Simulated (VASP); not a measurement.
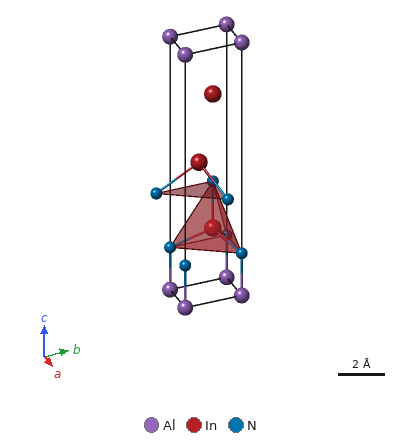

The structure as given in the input (polyhedral view of the cell of the calculation, seen slightly off an axis; polyhedra are completed across the faces of the cell).

**Geometry relaxation of AlIn$_{3}$N$_{2}$ (part 1 of 5)**

- system: AlIn$_{3}$N$_{2}$ (P3m1, 6 atoms in the cell)
- method: Kohn-Sham DFT of a periodic cell, PBE, VASP PAW PBE potentials, recommended, no spin polarisation (VASP 6.6.1)

The structure was built on a prototype by a generator; it need not be a known phase. The run did not end well.

**OSZICAR**
```
N       E                     dE             d eps       ncg     rms          rms(c)
DAV:   1     0.527779422507E+03    0.52778E+03   -0.24446E+04   620   0.216E+03
DAV:   2     0.462251453126E+02   -0.48155E+03   -0.46968E+03   648   0.519E+02
DAV:   3    -0.277968433181E+02   -0.74022E+02   -0.72452E+02   809   0.206E+02
DAV:   4    -0.320897107607E+02   -0.42929E+01   -0.42692E+01   795   0.499E+01
DAV:   5    -0.322404442433E+02   -0.15073E+00   -0.15072E+00   905   0.865E+00    0.162E+01
RMM:   6    -0.267127681498E+02    0.55277E+01   -0.26032E+01   703   0.216E+01    0.104E+01
RMM:   7    -0.266390940394E+02    0.73674E-01   -0.40212E+00   700   0.139E+01    0.553E+00
RMM:   8    -0.261040226146E+02    0.53507E+00   -0.83137E-01   723   0.532E+00    0.271E+00
RMM:   9    -0.260964317607E+02    0.75909E-02   -0.57818E-01   713   0.323E+00    0.242E+00
RMM:  10    -0.260206107349E+02    0.75821E-01   -0.14644E-01   700   0.222E+00    0.531E-01
RMM:  11    -0.260204812422E+02    0.12949E-03   -0.40149E-02   838   0.119E+00    0.546E-01
RMM:  12    -0.260171060419E+02    0.33752E-02   -0.54551E-03   748   0.468E-01    0.371E-01
RMM:  13    -0.260165997386E+02    0.50630E-03   -0.20247E-03   608   0.229E-01    0.217E-01
RMM:  14    -0.260161715865E+02    0.42815E-03   -0.94317E-04   557   0.168E-01    0.504E-02
RMM:  15    -0.260161637366E+02    0.78499E-05   -0.42620E-04   462   0.119E-01
   1 F= -.26016164E+02 E0= -.26002265E+02  d E =-.260162E+02
       N       E                     dE             d eps       ncg     rms          rms(c)
DAV:   1    -0.304027381586E+02   -0.43866E+01   -0.43160E+02   877   0.254E+02    0.131E+01
RMM:   2    -0.274255806854E+02    0.29772E+01   -0.12146E+01   657   0.429E+01    0.582E+00
RMM:   3    -0.267937366635E+02    0.63184E+00   -0.47929E+00   741   0.240E+01    0.175E+00
RMM:   4    -0.268452491403E+02   -0.51512E-01   -0.12006E+00   737   0.933E+00    0.131E+00
RMM:   5    -0.268568811497E+02   -0.11632E-01   -0.21691E-01   877   0.448E+00    0.143E+00
RMM:   6    -0.268623373456E+02   -0.54562E-02   -0.52867E-02   859   0.173E+00    0.127E+00
RMM:   7    -0.268608369336E+02    0.15004E-02   -0.79965E-03   896   0.560E-01    0.757E-01
RMM:   8    -0.268565272401E+02    0.43097E-02   -0.66820E-03   703   0.746E-01    0.519E-01
RMM:   9    -0.268565906984E+02   -0.63458E-04   -0.21168E-03   802   0.383E-01    0.184E-01
RMM:  10    -0.268567225434E+02   -0.13185E-03   -0.62844E-04   517   0.158E-01    0.228E-01
RMM:  11    -0.268566231298E+02    0.99414E-04   -0.18744E-04   374   0.133E-01
   2 F= -.26856623E+02 E0= -.26849686E+02  d E =-.840459E+00
       N       E                     dE             d eps       ncg     rms          rms(c)
DAV:   1    -0.268812503868E+02   -0.24528E-01   -0.17648E+00   961   0.125E+01    0.125E+00
RMM:   2    -0.268647424732E+02    0.16508E-01   -0.55227E-02   678   0.259E+00    0.522E-01
RMM:   3    -0.268617991905E+02    0.29433E-02   -0.21627E-02   719   0.132E+00    0.117E-01
RMM:   4    -0.268620481885E+02   -0.24900E-03   -0.54836E-03   741   0.628E-01    0.146E-01
RMM:   5    -0.268621734456E+02   -0.12526E-03   -0.12719E-03   659   0.273E-01    0.186E-01
RMM:   6    -0.268621736740E+02   -0.22834E-06   -0.22888E-04   381   0.162E-01
   3 F= -.26862174E+02 E0= -.26855785E+02  d E =-.846010E+00
       N       E                     dE             d eps       ncg     rms          rms(c)
DAV:   1    -0.270445185643E+02   -0.18235E+00   -0.11352E+02   764   0.880E+01    0.385E+00
RMM:   2    -0.270387627377E+02    0.57558E-02   -0.26509E+00   678   0.159E+01    0.150E+00
RMM:   3    -0.270362019845E+02    0.25608E-02   -0.56438E-01   731   0.721E+00    0.606E-01
RMM:   4    -0.270430085393E+02   -0.68066E-02   -0.14179E-01   805   0.311E+00    0.495E-01
RMM:   5    -0.270440899735E+02   -0.10814E-02   -0.24446E-02   904   0.128E+00    0.370E-01
RMM:   6    -0.270439226951E+02    0.16728E-03   -0.37187E-03   788   0.486E-01    0.816E-02
RMM:   7    -0.270439624535E+02   -0.39758E-04   -0.12539E-03   636   0.237E-01    0.763E-02
RMM:   8    -0.270439780607E+02   -0.15607E-04   -0.20876E-04   370   0.137E-01
   4 F= -.27043978E+02 E0= -.27031817E+02  d E =-.181804E+00
       N       E                     dE             d eps       ncg     rms          rms(c)
DAV:   1    -0.270465683131E+02   -0.26059E-02   -0.27442E+00   714   0.121E+01    0.805E-01
RMM:   2    -0.270476012752E+02   -0.10330E-02   -0.87970E-02   668   0.258E+00    0.329E-01
RMM:   3    -0.270482745181E+02   -0.67324E-03   -0.26449E-02   790   0.140E+00    0.120E-01
RMM:   4    -0.270487654619E+02   -0.49094E-03   -0.59795E-03   784   0.530E-01    0.169E-01
RMM:   5    -0.270488490180E+02   -0.83556E-04   -0.85644E-04   472   0.226E-01
   5 F= -.27048849E+02 E0= -.27037555E+02  d E =-.186675E+00
       N       E                     dE             d eps       ncg     rms          rms(c)
DAV:   1    -0.275014767086E+02   -0.45271E+00   -0.19281E+01   871   0.537E+01    0.496E+00
RMM:   2    -0.271281681169E+02    0.37331E+00   -0.11592E+00   722   0.120E+01    0.188E+00
RMM:   3    -0.270782812667E+02    0.49887E-01   -0.31361E-01   759   0.492E+00    0.566E-01
RMM:   4    -0.270817996010E+02   -0.35183E-02   -0.10100E-01   792   0.238E+00    0.790E-01
RMM:   5    -0.270837844979E+02   -0.19849E-02   -0.17573E-02   903   0.972E-01    0.106E+00
RMM:   6    -0.270823576486E+02    0.14268E-02   -0.49337E-03   741   0.713E-01    0.120E+00
RMM:   7    -0.270826385094E+02   -0.28086E-03   -0.22324E-03   767   0.326E-01    0.138E+00
RMM:   8    -0.270827722425E+02   -0.13373E-03   -0.57747E-04   504   0.178E-01    0.152E+00
RMM:   9    -0.270830216161E+02   -0.24937E-03   -0.23685E-04   380   0.165E-01    0.171E+00
RMM:  10    -0.270832283656E+02   -0.20675E-03   -0.14289E-04   372   0.110E-01    0.188E+00
RMM:  11    -0.270833189419E+02   -0.90576E-04   -0.96020E-05   379   0.914E-02
   6 F= -.27083319E+02 E0= -.27070778E+02  d E =-.344699E-01
       N       E                     dE             d eps       ncg     rms          rms(c)
DAV:   1    -0.271186610339E+02   -0.35433E-01   -0.12707E+00   892   0.144E+01    0.249E+00
RMM:   2    -0.270872049733E+02    0.31456E-01   -0.90010E-02   716   0.343E+00    0.128E+00
RMM:   3    -0.270825981985E+02    0.46068E-02   -0.31433E-02   762   0.183E+00    0.228E-01
RMM:   4    -0.270828912722E+02   -0.29307E-03   -0.73674E-03   728   0.690E-01    0.101E-01
RMM:   5    -0.270830212349E+02   -0.12996E-03   -0.18876E-03   746   0.328E-01    0.116E-01
RMM:   6    -0.270830318478E+02   -0.10613E-04   -0.17846E-04   367   0.138E-01
   7 F= -.27083032E+02 E0= -.27070711E+02  d E =-.341828E-01
       N       E                     dE             d eps       ncg     rms          rms(c)
DAV:   1    -0.270834004358E+02   -0.37920E-03   -0.12655E-02   920   0.145E+00    0.972E-02
RMM:   2    -0.270832165363E+02    0.18390E-03   -0.71722E-04   626   0.303E-01    0.359E-02
RMM:   3    -0.270831921264E+02    0.24410E-04   -0.17774E-04   345   0.130E-01
   8 F= -.27083192E+02 E0= -.27070840E+02  d E =-.343431E-01
       N       E                     dE             d eps       ncg     rms          rms(c)
DAV:   1    -0.270835782936E+02   -0.36176E-03   -0.12586E-02   878   0.143E+00    0.114E-01
RMM:   2    -0.270833428689E+02    0.23542E-03   -0.74989E-04   629   0.312E-01    0.444E-02
RMM:   3    -0.270833054814E+02    0.37388E-04   -0.21750E-04   347   0.144E-01
   9 F= -.27083305E+02 E0= -.27070921E+02  d E =-.344565E-01
       N       E                     dE             d eps       ncg     rms          rms(c)
DAV:   1    -0.271243542750E+02   -0.41011E-01   -0.23213E+00   678   0.113E+01    0.114E+00
RMM:   2    -0.271046419930E+02    0.19712E-01   -0.81323E-02   666   0.321E+00    0.620E-01
RMM:   3    -0.270948488045E+02    0.97932E-02   -0.44238E-02   667   0.151E+00    0.154E-01
RMM:   4    -0.270956936266E+02   -0.84482E-03   -0.13722E-02   887   0.946E-01    0.205E-01
RMM:   5    -0.270958355599E+02   -0.14193E-03   -0.13553E-03   640   0.245E-01    0.249E-01
RMM:   6    -0.270958083527E+02    0.27207E-04   -0.34677E-04   424   0.148E-01
  10 F= -.27095808E+02 E0= -.27082059E+02  d E =-.125029E-01
       N       E                     dE             d eps       ncg     rms          rms(c)
DAV:   1    -0.271447173237E+02   -0.48882E-01   -0.34041E+00   692   0.136E+01    0.131E+00
RMM:   2    -0.271168710808E+02    0.27846E-01   -0.11965E-01   667   0.392E+00    0.726E-01
RMM:   3    -0.271027240877E+02    0.14147E-01   -0.63001E-02   670   0.183E+00    0.193E-01
RMM:   4    -0.271039899284E+02   -0.12658E-02   -0.20316E-02   900   0.114E+00    0.252E-01
RMM:   5    -0.271041879885E+02   -0.19806E-03   -0.18679E-03   672   0.285E-01    0.314E-01
RMM:   6    -0.271041224333E+02    0.65555E-04   -0.49195E-04   480   0.173E-01
  11 F= -.27104122E+02 E0= -.27090525E+02  d E =-.208170E-01
       N       E                     dE             d eps       ncg     rms          rms(c)
DAV:   1    -0.271125051178E+02   -0.83171E-02   -0.61290E-01   741   0.569E+00    0.531E-01
RMM:   2    -0.271076142070E+02    0.48909E-02   -0.21121E-02   666   0.164E+00    0.303E-01
RMM:   3    -0.271051053525E+02    0.25089E-02   -0.11375E-02   668   0.774E-01    0.893E-02
RMM:   4    -0.271053443229E+02   -0.23897E-03   -0.36894E-03   861   0.486E-01    0.111E-01
RMM:   5    -0.271053791765E+02   -0.34854E-04   -0.31549E-04   410   0.129E-01
  12 F= -.27105379E+02 E0= -.27092351E+02  d E =-.220737E-01
       N       E                     dE             d eps       ncg     rms          rms(c)
DAV:   1    -0.271296334564E+02   -0.24289E-01   -0.29945E+00   674   0.131E+01    0.998E-01
RMM:   2    -0.271201518901E+02    0.94816E-02   -0.84469E-02   677   0.301E+00    0.502E-01
RMM:   3    -0.271161236936E+02    0.40282E-02   -0.38393E-02   803   0.157E+00    0.196E-01
RMM:   4    -0.271165996696E+02   -0.47598E-03   -0.78964E-03   833   0.667E-01    0.209E-01
RMM:   5    -0.271166579500E+02   -0.58280E-04   -0.86353E-04   590   0.222E-01
  13 F= -.27116658E+02 E0= -.27105158E+02  d E =-.112788E-01
       N       E                     dE             d eps       ncg     rms          rms(c)
DAV:   1    -0.271795809639E+02   -0.62981E-01   -0.12964E+01   700   0.275E+01    0.216E+00
RMM:   2    -0.271322038540E+02    0.47377E-01   -0.35335E-01   679   0.625E+00    0.110E+00
RMM:   3    -0.271140988338E+02    0.18105E-01   -0.15682E-01   775   0.311E+00    0.370E-01
RMM:   4    -0.271154411355E+02   -0.13423E-02   -0.32539E-02   878   0.138E+00    0.431E-01
RMM:   5    -0.271156965982E+02   -0.25546E-03   -0.33804E-03   753   0.416E-01    0.418E-01
RMM:   6    -0.271156373223E+02    0.59276E-04   -0.78587E-04   602   0.268E-01
  14 F= -.27115637E+02 E0= -.27102355E+02  d E =-.102581E-01
       N       E                     dE             d eps       ncg     rms          rms(c)
DAV:   1    -0.271219351286E+02   -0.62385E-02   -0.87631E-01   706   0.694E+00    0.504E-01
RMM:   2    -0.271196446745E+02    0.22905E-02   -0.27934E-02   670   0.174E+00    0.262E-01
RMM:   3    -0.271185997000E+02    0.10450E-02   -0.11989E-02   800   0.869E-01    0.116E-01
RMM:   4    -0.271187424445E+02   -0.14274E-03   -0.25166E-03   760   0.375E-01    0.111E-01
RMM:   5    -0.271187505479E+02   -0.81034E-05   -0.26162E-04   378   0.140E-01
  15 F= -.27118751E+02 E0= -.27106509E+02  d E =-.133714E-01
       N       E                     dE             d eps       ncg     rms          rms(c)
DAV:   1    -0.271269812007E+02   -0.82388E-02   -0.17647E+00   620   0.966E+00    0.823E-01
RMM:   2    -0.271219510515E+02    0.50301E-02   -0.55935E-02   687   0.233E+00    0.402E-01
RMM:   3    -0.271198290915E+02    0.21220E-02   -0.25323E-02   833   0.124E+00    0.166E-01
RMM:   4    -0.271200975954E+02   -0.26850E-03   -0.43048E-03   770   0.478E-01    0.166E-01
RMM:   5    -0.271201197859E+02   -0.22191E-04   -0.62054E-04   531   0.201E-01
  16 F= -.27120120E+02 E0= -.27108716E+02  d E =-.147406E-01
       N       E                     dE             d eps       ncg     rms          rms(c)
DAV:   1    -0.271324077161E+02   -0.12310E-01   -0.74794E-01   794   0.701E+00    0.538E-01
RMM:   2    -0.271273852496E+02    0.50225E-02   -0.20714E-02   644   0.164E+00    0.245E-01
RMM:   3    -0.271262768992E+02    0.11084E-02   -0.68594E-03   726   0.740E-01    0.895E-02
RMM:   4    -0.271262758343E+02    0.10649E-05   -0.21293E-03   701   0.383E-01    0.705E-02
RMM:   5    -0.271262951050E+02   -0.19271E-04   -0.37192E-04   422   0.180E-01
  17 F= -.27126295E+02 E0= -.27114512E+02  d E =-.617532E-02
       N       E                     dE             d eps       ncg     rms          rms(c)
DAV:   1    -0.272059881293E+02   -0.79712E-01   -0.66961E+00   794   0.208E+01    0.171E+00
RMM:   2    -0.271536300028E+02    0.52358E-01   -0.19739E-01   642   0.482E+00    0.755E-01
RMM:   3    -0.271436105353E+02    0.10019E-01   -0.53441E-02   724   0.208E+00    0.351E-01
RMM:   4    -0.271420933571E+02    0.15172E-02   -0.20705E-02   754   0.112E+00    0.237E-01
RMM:   5    -0.271422815135E+02   -0.18816E-03   -0.44850E-03   844   0.548E-01    0.210E-01
RMM:   6    -0.271422721873E+02    0.93263E-05   -0.50732E-04   463   0.163E-01
  18 F= -.27142272E+02 E0= -.27128122E+02  d E =-.221524E-01
       N       E                     dE             d eps       ncg     rms          rms(c)
DAV:   1    -0.274277028139E+02   -0.28542E+00   -0.26325E+01   755   0.406E+01    0.361E+00
RMM:   2    -0.272065129455E+02    0.22119E+00   -0.89067E-01   642   0.963E+00    0.155E+00
RMM:   3    -0.271708410527E+02    0.35672E-01   -0.27038E-01   741   0.440E+00    0.666E-01
RMM:   4    -0.271683326434E+02    0.25084E-02   -0.90313E-02   780   0.231E+00    0.581E-01
RMM:   5    -0.271690634664E+02   -0.73082E-03   -0.13971E-02   904   0.885E-01    0.533E-01
RMM:   6    -0.271690093650E+02    0.54101E-04   -0.17928E-03   707   0.301E-01    0.139E-01
RMM:   7    -0.271685565141E+02    0.45285E-03   -0.14117E-03   697   0.301E-01    0.117E-01
RMM:   8    -0.271685631457E+02   -0.66316E-05   -0.43834E-04   465   0.146E-01
  19 F= -.27168563E+02 E0= -.27153474E+02  d E =-.484434E-01
       N       E                     dE             d eps       ncg     rms          rms(c)
DAV:   1    -0.280269174380E+02   -0.85836E+00   -0.10277E+02   731   0.775E+01    0.794E+00
RMM:   2    -0.272393568509E+02    0.78756E+00   -0.38558E+00   642   0.186E+01    0.331E+00
RMM:   3    -0.271062751211E+02    0.13308E+00   -0.13873E+00   736   0.941E+00    0.139E+00
RMM:   4    -0.271120258864E+02   -0.57508E-02   -0.43814E-01   792   0.539E+00    0.149E+00
RMM:   5    -0.271161834887E+02   -0.41576E-02   -0.50858E-02   859   0.171E+00    0.157E+00
RMM:   6    -0.271167589571E+02   -0.57547E-03   -0.78833E-03   907   0.622E-01    0.185E+00
RMM:   7    -0.271130995249E+02    0.36594E-02   -0.65820E-03   631   0.597E-01    0.516E-01
RMM:   8    -0.271130227504E+02    0.76774E-04   -0.26732E-03   803   0.355E-01    0.462E-01
RMM:   9    -0.271130404562E+02   -0.17706E-04   -0.57816E-04   494   0.176E-01
  20 F= -.27113040E+02 E0= -.27103559E+02  d E =0.707933E-02
       N       E                     dE             d eps       ncg     rms          rms(c)
DAV:   1    -0.278943982920E+02   -0.78138E+00   -0.81660E+01   787   0.843E+01    0.552E+00
RMM:   2    -0.273095393843E+02    0.58486E+00   -0.21157E+00   652   0.171E+01    0.266E+00
RMM:   3    -0.271728482535E+02    0.13669E+00   -0.72055E-01   731   0.836E+00    0.931E-01
RMM:   4    -0.271728397373E+02    0.85162E-05   -0.23662E-01   759   0.388E+00    0.519E-01
RMM:   5    -0.271743215512E+02   -0.14818E-02   -0.37482E-02   869   0.163E+00    0.468E-01
RMM:   6    -0.271743047067E+02    0.16845E-04   -0.53381E-03   861   0.502E-01    0.328E-01
RMM:   7    -0.271740540680E+02    0.25064E-03   -0.11807E-03   635   0.222E-01    0.564E-02
RMM:   8    -0.271740105510E+02    0.43517E-04   -0.40907E-04   449   0.159E-01
  21 F= -.27174011E+02 E0= -.27160666E+02  d E =-.538908E-01
       N       E                     dE             d eps       ncg     rms          rms(c)
DAV:   1    -0.273408500714E+02   -0.16680E+00   -0.17751E+01   815   0.340E+01    0.291E+00
RMM:   2    -0.271987905978E+02    0.14206E+00   -0.51601E-01   642   0.761E+00    0.130E+00
RMM:   3    -0.271696747757E+02    0.29116E-01   -0.18026E-01   732   0.363E+00    0.462E-01
RMM:   4    -0.271694947296E+02    0.18005E-03   -0.55800E-02   744   0.200E+00    0.367E-01
RMM:   5    -0.271702521206E+02   -0.75739E-03   -0.10690E-02   889   0.830E-01    0.425E-01
RMM:   6    -0.271703439923E+02   -0.91872E-04   -0.13455E-03   700   0.283E-01    0.614E-01
RMM:   7    -0.271702009401E+02    0.14305E-03   -0.70645E-04   536   0.213E-01    0.152E-01
RMM:   8    -0.271702237044E+02   -0.22764E-04   -0.27518E-04   435   0.129E-01
  22 F= -.27170224E+02 E0= -.27160916E+02  d E =-.501039E-01
       N       E                     dE             d eps       ncg     rms          rms(c)
DAV:   1    -0.272515200599E+02   -0.81319E-01   -0.79687E+00   815   0.246E+01    0.182E+00
RMM:   2    -0.271898826714E+02    0.61637E-01   -0.21420E-01   650   0.519E+00    0.842E-01
RMM:   3    -0.271770112366E+02    0.12871E-01   -0.66861E-02   730   0.241E+00    0.324E-01
RMM:   4    -0.271763358853E+02    0.67535E-03   -0.23263E-02   752   0.118E+00    0.196E-01
RMM:   5    -0.271765334113E+02   -0.19753E-03   -0.41477E-03   843   0.525E-01    0.190E-01
RMM:   6    -0.271765284319E+02    0.49794E-05   -0.46920E-04   452   0.165E-01
  23 F= -.27176528E+02 E0= -.27165037E+02  d E =-.564086E-01
       N       E                     dE             d eps       ncg     rms          rms(c)
DAV:   1    -0.271876182204E+02   -0.11085E-01   -0.16345E+00   686   0.833E+00    0.683E-01
RMM:   2    -0.271849643509E+02    0.26539E-02   -0.54162E-02   651   0.217E+00    0.318E-01
RMM:   3    -0.271845634011E+02    0.40095E-03   -0.23316E-02   837   0.120E+00    0.189E-01
RMM:   4    -0.271847126168E+02   -0.14922E-03   -0.31376E-03   731   0.420E-01    0.174E-01
RMM:   5    -0.271846522360E+02    0.60381E-04   -0.55071E-04   480   0.195E-01
  24 F= -.27184652E+02 E0= -.27174931E+02  d E =-.812380E-02
```

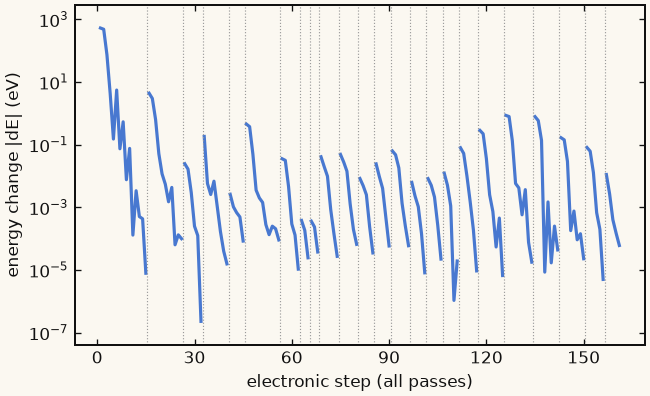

Convergence of the self-consistent field: energy change |dE| against the electronic step. Each stretch between dotted lines is the SCF of one geometry step of a relaxation. The 24 ionic steps take 3 to 15 electronic steps each. The density is held fixed in the first few steps, and dE rises again when its update begins.

The PBE cell relaxation behind this (6 atoms in its input) lasted 3.4 min of wall time on one MPI rank of Intel Xeon Platinum 8488C (Sapphire Rapids). The command was `mpirun -np 1 vasp_std > vasp.out`. The host was shared with other jobs.
